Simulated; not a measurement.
# States layer by layer in 16 layers of MgO(110)

The density of states of 16 layers of MgO(110), projected onto the atoms of each layer (PBE, 10 × 6 k-points in the plane). Symbols along the top name the layers, the dashed line is the valence edge. The brightest or darkest 1 % of values share one colour.

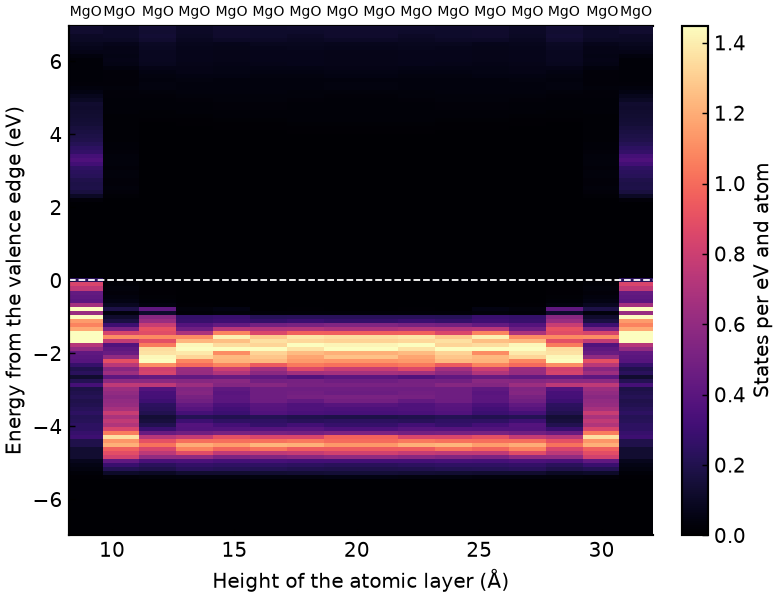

On this mesh of k-points the gap is 2.14 eV, and no layer has states in it.

Values given without a source come from calculations.

Run time: 48 s on 8 threads of Arm Neoverse V2, shared host (SCF and DOS, PBE, MgO, 32 atoms, k-mesh 10×6×1, cutoff 420 eV).
